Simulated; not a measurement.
**Run report: Si2H7Cl3O, geometry relaxation (part 2 of 2)**

Si2H7Cl3O; RKS PBE0-D4/def2-TZVP. The geometry is a transition state displaced along its imaginary mode. The reaction was set up to form Si1–Cl7, H6–O9 and Si2–H8 and to break Si1–Si2, H6–Cl7 and H8–O9 (atoms counted from 1 in the order of the input); sticks are drawn by distance alone.

Geometry of the input (Å):
```
Si -1.3544  -0.1806  -0.1385
Si 0.7440  0.4392  -1.1998
Cl -1.4771  -1.5543  -1.7654
Cl -2.9104  1.0524  -0.6565
H  -1.6427  -1.1602  0.9452
H  0.4796  0.0170  1.9773
Cl -0.7556  1.3319  1.6915
H  0.7246  -0.5922  0.6599
O  1.0236  -0.7769  1.4387
H  1.7968  1.2457  -0.4816
H  -0.0584  1.3548  -2.0261
H  1.4523  -0.6043  -1.9965
H  1.9778  -0.5725  1.5517
```

## Trajectory as extended XYZ, continued
```
13
Properties=species:S:1:pos:R:3:forces:R:3 step=6 energy=-55468.71590
Si   -1.4890   -0.3161   -0.6558   -0.1777  -0.6556   0.0320
Si    0.5281    0.6005   -1.4161    0.1042   0.2772  -0.4303
Cl   -2.0010   -1.7469   -2.1364    0.2117   0.6132   0.6138
Cl   -2.9652    1.0816   -0.5633   -0.0798  -0.0178  -0.0722
H    -1.4520   -1.0719    0.6511   -0.0080   0.1623  -0.5179
H     0.4089    0.2472    2.0240   -0.8311   1.1534   0.2209
Cl   -0.4743    1.3841    2.0776    0.3519  -0.4630  -0.0365
H     1.0972   -1.2650    1.1354    0.0605   0.2684   0.7329
O     1.2724   -0.7687    1.9641    0.6675  -0.9566  -0.9606
H     1.4371    1.2244   -0.4022   -0.2454  -0.0848  -0.1041
H     0.2062    1.5936   -2.5105    0.1010  -0.2979   0.3701
H     1.2634   -0.5485   -2.0212    0.0363   0.0195   0.0060
H     2.1681   -0.4143    1.8531   -0.1912  -0.0182   0.1458
13
Properties=species:S:1:pos:R:3:forces:R:3 step=7 energy=-55468.89091
Si   -1.4979   -0.2845   -0.7081    0.0664  -0.3473   0.0468
Si    0.4952    0.6320   -1.5515    0.0405   0.1841  -0.0182
Cl   -2.0161   -1.7180   -2.1210    0.0237   0.1287   0.1415
Cl   -3.0082    1.0787   -0.6127   -0.0233   0.0427   0.0374
H    -1.4033   -1.0287    0.5928   -0.0247   0.1922  -0.3416
H     0.4109    0.2790    2.1444   -0.6019   0.7997   0.1060
Cl   -0.4331    1.3750    2.1901    0.1900  -0.2488  -0.0289
H     1.1366   -1.3742    1.2813    0.0302   0.1472   0.3266
O     1.3131   -0.8300    2.0653    0.5368  -0.6629  -0.4368
H     1.3008    1.3301   -0.5035   -0.1070  -0.0618  -0.1361
H     0.1800    1.5750   -2.6758    0.0386  -0.2027   0.2215
H     1.2984   -0.5143   -2.0748   -0.0361   0.0599   0.0284
H     2.2237   -0.5200    1.9733   -0.1333  -0.0310   0.0535
13
Properties=species:S:1:pos:R:3:forces:R:3 step=9 energy=-55469.02616
Si   -1.5007   -0.2708   -0.7772    0.0228  -0.0367  -0.1092
Si    0.4591    0.6705   -1.6282    0.0715   0.0295   0.1191
Cl   -2.1074   -1.6720   -2.1647   -0.0254  -0.0032  -0.0073
Cl   -2.9795    1.1244   -0.5724   -0.0372   0.0125  -0.0106
H    -1.3468   -1.0048    0.4928   -0.0306  -0.0333   0.0647
H     0.3203    0.4691    2.2676    0.1063  -0.2085  -0.0666
Cl   -0.5379    1.4354    2.2074   -0.1859   0.2919   0.0597
H     1.3040   -1.6572    1.4961   -0.2935  -0.2913  -0.1983
O     1.4130   -0.8976    2.0633    0.0714   0.0031   0.1130
H     1.1169    1.5270   -0.6047   -0.0115  -0.0120  -0.0913
H     0.1302    1.4613   -2.8418    0.0103  -0.0178   0.0047
H     1.3750   -0.4506   -1.9919   -0.0339   0.0500   0.0117
H     2.3538   -0.7345    2.0536    0.3357   0.2157   0.1103
13
Properties=species:S:1:pos:R:3:forces:R:3 step=11 energy=-55469.05791
Si   -1.5434   -0.2752   -0.7904    0.0199   0.0802   0.0255
Si    0.4576    0.6698   -1.5434   -0.0309   0.0026  -0.0014
Cl   -2.1015   -1.6549   -2.2135   -0.0139  -0.0372  -0.0265
Cl   -3.0169    1.1402   -0.6436    0.0125  -0.0197  -0.0091
H    -1.4725   -1.0078    0.4918   -0.0162  -0.0140   0.0076
H     0.3287    0.4893    2.2035    0.0101  -0.0176  -0.0072
Cl   -0.5312    1.4598    2.2869   -0.0198   0.0275   0.0203
H     1.3005   -1.7497    1.6224   -0.0940  -0.4385  -0.1116
O     1.4920   -0.8562    1.8866    0.1350   0.4379   0.0974
H     1.0348    1.6337   -0.5811    0.0049   0.0400   0.0538
H     0.1840    1.3490   -2.8339   -0.0204   0.0032  -0.0390
H     1.4204   -0.4369   -1.7759    0.0444  -0.0528   0.0012
H     2.4475   -0.7609    1.8906   -0.0317  -0.0114  -0.0110
13
Properties=species:S:1:pos:R:3:forces:R:3 step=12 energy=-55468.95697 accepted=F
Si   -1.5675   -0.2697   -0.7912    0.0431   0.1329   0.1054
Si    0.4604    0.6655   -1.4951   -0.0826  -0.0447  -0.0846
Cl   -2.0794   -1.6386   -2.2390   -0.0464  -0.0702  -0.0351
Cl   -3.0408    1.1582   -0.6838    0.0778  -0.0818  -0.0145
H    -1.5485   -1.0023    0.4990   -0.0144   0.0299  -0.0800
H     0.3341    0.5022    2.1576   -0.0803   0.1412   0.0529
Cl   -0.5357    1.4576    2.3498    0.1243  -0.1637  -0.0292
H     1.3051   -1.8143    1.7365    0.6101   2.8775  -0.0878
O     1.5324   -0.8089    1.6976   -0.2387  -2.8993   0.0818
H     0.9736    1.6831   -0.5554    0.0235   0.0761   0.0586
H     0.2204    1.2753   -2.8333    0.0033  -0.0202   0.0625
H     1.4492   -0.4345   -1.6389    0.0153  -0.0219   0.0000
H     2.4967   -0.7736    1.7961   -0.4353   0.0443  -0.0301
13
Properties=species:S:1:pos:R:3:forces:R:3 step=14 energy=-55469.06893
Si   -1.5506   -0.2686   -0.7758    0.0329   0.0626   0.0484
Si    0.4706    0.6594   -1.5032   -0.0904  -0.0358  -0.0033
Cl   -2.0697   -1.6483   -2.2130   -0.0378  -0.0682  -0.0419
Cl   -3.0276    1.1507   -0.6750    0.0466  -0.0320  -0.0002
H    -1.5290   -1.0024    0.5116   -0.0005   0.0327  -0.0414
H     0.3356    0.4901    2.1813   -0.0958   0.1171   0.0253
Cl   -0.5310    1.4518    2.3544    0.1012  -0.1222  -0.0102
H     1.2891   -1.7627    1.6444    0.1084   0.6023   0.0712
O     1.4977   -0.8149    1.7055    0.1521  -0.6050  -0.0771
H     0.9986    1.6651   -0.5586    0.0364   0.0735   0.0510
H     0.2129    1.2833   -2.8278    0.0008  -0.0037   0.0073
H     1.4491   -0.4459   -1.6690    0.0275  -0.0270  -0.0019
H     2.4543   -0.7574    1.8252   -0.2814   0.0055  -0.0272
13
Properties=species:S:1:pos:R:3:forces:R:3 step=16 energy=-55469.08838
Si   -1.4968   -0.2988   -0.7393   -0.0508  -0.0219  -0.0035
Si    0.5179    0.6389   -1.4560    0.0523   0.0183  -0.0073
Cl   -2.0356   -1.7195   -2.1348    0.0231   0.0135   0.0054
Cl   -2.9644    1.1275   -0.6624   -0.0007   0.0231  -0.0190
H    -1.4949   -0.9961    0.5637    0.0317  -0.0132   0.0262
H     0.3051    0.5148    2.1822   -0.1128   0.1221   0.0193
Cl   -0.5234    1.4783    2.4845    0.1241  -0.1454  -0.0304
H     1.1644   -1.7186    1.5515   -0.0054   0.0461   0.0260
O     1.3932   -0.7876    1.4773   -0.1120  -0.0431  -0.0236
H     1.0102    1.6826   -0.5220   -0.0158  -0.0303  -0.0045
H     0.2588    1.2448   -2.7884   -0.0129   0.0052  -0.0047
H     1.5315   -0.4387   -1.6099   -0.0177   0.0121   0.0076
H     2.3338   -0.7273    1.6536    0.0971   0.0136   0.0084
13
Properties=species:S:1:pos:R:3:forces:R:3 step=17 energy=-55469.08306 accepted=F
Si   -1.4756   -0.3049   -0.7207    0.1149  -0.0235  -0.0705
Si    0.5338    0.6342   -1.4493   -0.0335   0.0103   0.0337
Cl   -1.9853   -1.7451   -2.1084   -0.0357   0.0200   0.0472
Cl   -2.9317    1.1351   -0.6756   -0.0195  -0.0403   0.0103
H    -1.4411   -0.9839    0.5930   -0.0797   0.0076  -0.0088
H     0.2873    0.5161    2.1495   -0.0798   0.0983   0.0346
Cl   -0.5098    1.4687    2.5523    0.0998  -0.1161  -0.0435
H     1.1109   -1.7177    1.6577    0.2527   0.8028  -0.2184
O     1.3194   -0.8002    1.3902   -0.1285  -0.6959   0.2440
H     1.0030    1.6695   -0.4926    0.0292  -0.0193  -0.0367
H     0.2624    1.2536   -2.7737    0.0178   0.0136   0.0068
H     1.5550   -0.4347   -1.6106   -0.0098   0.0309  -0.0028
H     2.2717   -0.6905    1.4880   -0.1279  -0.0884   0.0040
13
Properties=species:S:1:pos:R:3:forces:R:3 step=19 energy=-55469.09158 accepted=F
Si   -1.4752   -0.3099   -0.7377    0.0050   0.0035   0.0411
Si    0.5307    0.6445   -1.4592   -0.0283  -0.0078  -0.0400
Cl   -2.0033   -1.7511   -2.1137    0.0124   0.0056   0.0051
Cl   -2.9426    1.1200   -0.6900   -0.0031  -0.0031  -0.0036
H    -1.4603   -0.9818    0.5805   -0.0185   0.0018  -0.0241
H     0.3053    0.5069    2.1440   -0.0010  -0.0015  -0.0007
Cl   -0.4967    1.4508    2.5442   -0.0035   0.0126   0.0052
H     1.1195   -1.7056    1.7299    0.1662   0.5109  -0.1658
O     1.3221   -0.8057    1.4235   -0.0143  -0.4483   0.1585
H     1.0378    1.6590   -0.5030   -0.0065  -0.0042   0.0176
H     0.2451    1.2918   -2.7674    0.0156   0.0019   0.0052
H     1.5420   -0.4258   -1.6569    0.0101  -0.0014  -0.0025
H     2.2756   -0.6930    1.5058   -0.1341  -0.0698   0.0042
13
Properties=species:S:1:pos:R:3:forces:R:3 step=21 energy=-55469.09567
Si   -1.4851   -0.3081   -0.7415   -0.0067  -0.0132   0.0010
Si    0.5238    0.6439   -1.4576   -0.0087   0.0012   0.0010
Cl   -1.9971   -1.7548   -2.1180    0.0017  -0.0013  -0.0029
Cl   -2.9575    1.1170   -0.7086   -0.0008   0.0049  -0.0026
H    -1.4858   -0.9796    0.5760    0.0043   0.0056  -0.0014
H     0.3160    0.5167    2.1416    0.0003   0.0012  -0.0001
Cl   -0.4857    1.4621    2.5374    0.0019  -0.0008  -0.0007
H     1.1317   -1.7010    1.7307    0.0406   0.1251  -0.0400
O     1.3400   -0.8105    1.4268   -0.0086  -0.1103   0.0436
H     1.0232    1.6468   -0.4848    0.0057   0.0004  -0.0007
H     0.2498    1.3044   -2.7614    0.0032  -0.0019   0.0068
H     1.5346   -0.4271   -1.6575   -0.0005   0.0040  -0.0005
H     2.2921   -0.7097    1.5170   -0.0324  -0.0150  -0.0035
13
Properties=species:S:1:pos:R:3:forces:R:3 step=22 energy=-55469.09589
Si   -1.4874   -0.3098   -0.7436    0.0189   0.0028   0.0073
Si    0.5221    0.6450   -1.4545   -0.0055  -0.0026  -0.0156
Cl   -1.9952   -1.7580   -2.1203    0.0012   0.0077   0.0106
Cl   -2.9577    1.1176   -0.7145   -0.0052  -0.0054  -0.0014
H    -1.4817   -0.9759    0.5765   -0.0161  -0.0029  -0.0078
H     0.3157    0.5161    2.1420    0.0000   0.0016   0.0002
Cl   -0.4843    1.4632    2.5373    0.0017  -0.0004  -0.0003
H     1.1383   -1.7013    1.7500    0.0142   0.0397  -0.0143
O     1.3342   -0.8160    1.4288    0.0107  -0.0306   0.0156
H     1.0268    1.6465   -0.4828   -0.0035  -0.0021   0.0065
H     0.2492    1.3079   -2.7571    0.0041   0.0010   0.0018
H     1.5326   -0.4256   -1.6572    0.0025  -0.0001  -0.0006
H     2.2874   -0.7096    1.4954   -0.0230  -0.0087  -0.0020
13
Properties=species:S:1:pos:R:3:forces:R:3 step=24 energy=-55469.09612
Si   -1.4893   -0.3104   -0.7438    0.0001   0.0017   0.0008
Si    0.5215    0.6447   -1.4505    0.0001  -0.0034   0.0047
Cl   -1.9887   -1.7646   -2.1167    0.0007  -0.0008  -0.0004
Cl   -2.9631    1.1140   -0.7291   -0.0013   0.0007  -0.0011
H    -1.4963   -0.9722    0.5781    0.0000  -0.0007   0.0008
H     0.3205    0.5209    2.1424    0.0056  -0.0054  -0.0028
Cl   -0.4781    1.4691    2.5365   -0.0047   0.0053   0.0024
H     1.1420   -1.7005    1.7523   -0.0004  -0.0010   0.0002
O     1.3346   -0.8168    1.4273   -0.0010   0.0009   0.0004
H     1.0259    1.6374   -0.4697   -0.0010   0.0016  -0.0006
H     0.2512    1.3172   -2.7484    0.0009   0.0011  -0.0014
H     1.5311   -0.4259   -1.6587    0.0001   0.0000  -0.0017
H     2.2885   -0.7128    1.4801    0.0008  -0.0001  -0.0013
13
Properties=species:S:1:pos:R:3:forces:R:3 step=25 energy=-55469.09614
Si   -1.4899   -0.3105   -0.7430    0.0023   0.0008  -0.0012
Si    0.5215    0.6447   -1.4481   -0.0003  -0.0014   0.0044
Cl   -1.9851   -1.7667   -2.1154   -0.0007  -0.0012  -0.0003
Cl   -2.9645    1.1131   -0.7336   -0.0006  -0.0002  -0.0001
H    -1.4988   -0.9708    0.5795   -0.0010   0.0003   0.0009
H     0.3220    0.5226    2.1419    0.0038  -0.0048  -0.0022
Cl   -0.4765    1.4706    2.5365   -0.0033   0.0039   0.0018
H     1.1426   -1.7006    1.7550   -0.0003  -0.0001  -0.0003
O     1.3328   -0.8180    1.4257    0.0038   0.0013   0.0011
H     1.0257    1.6365   -0.4663    0.0000   0.0012  -0.0006
H     0.2520    1.3188   -2.7453    0.0004   0.0010  -0.0020
H     1.5311   -0.4256   -1.6575   -0.0002  -0.0001  -0.0006
H     2.2872   -0.7140    1.4705   -0.0037  -0.0007  -0.0009
13
Properties=species:S:1:pos:R:3:forces:R:3 step=27 energy=-55469.09615
Si   -1.4904   -0.3106   -0.7425    0.0007   0.0008  -0.0004
Si    0.5214    0.6451   -1.4455    0.0005   0.0000   0.0003
Cl   -1.9815   -1.7702   -2.1129   -0.0006   0.0003   0.0004
Cl   -2.9659    1.1122   -0.7390   -0.0002  -0.0008  -0.0004
H    -1.5021   -0.9680    0.5815    0.0000   0.0002   0.0002
H     0.3237    0.5235    2.1416    0.0000  -0.0003   0.0001
Cl   -0.4749    1.4713    2.5372    0.0003  -0.0004   0.0000
H     1.1421   -1.7006    1.7546   -0.0003   0.0009  -0.0006
O     1.3316   -0.8182    1.4240    0.0021  -0.0008   0.0008
H     1.0254    1.6366   -0.4632    0.0000  -0.0002  -0.0002
H     0.2532    1.3202   -2.7426   -0.0005  -0.0002  -0.0006
H     1.5310   -0.4252   -1.6555    0.0002   0.0004   0.0006
H     2.2865   -0.7159    1.4622   -0.0021   0.0001  -0.0002
```

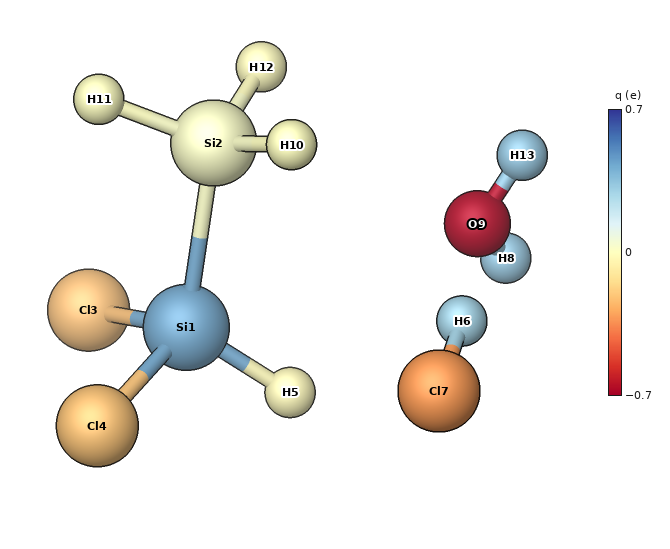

Fig. 1: Mulliken charges, as the colour of each atom (ball-and-stick view, seen at a tilt; atoms are numbered from 1 in the order of the input; Mulliken charges depend strongly on the basis). By element: Si +0.02 to +0.43, Cl −0.32 to −0.22, H −0.02 to +0.35 and O −0.66 e.

## Summary

| quantity | value |
| --- | --- |
| outcome | converged |
| total energy | −55469.0962 eV |
| mean-field energy | −55468.7577 eV |
| dispersion energy | −0.3384 eV |
| SCF solution under orbital rotations | stable |
| largest force (length of the vector) at the end | 0.002 eV/Å |
| dipole moment | 5.02 D |
| hardware | 4 CPU threads and a GPU, shared host |
| wall time | 88 s (CPU time 1.9 min) |
| peak memory | 0.94 GiB |

Hardware used: one NVIDIA H100 GPU, with 4 threads of AMD EPYC 7R13. The machine and GPU were shared, and the program was a development build.
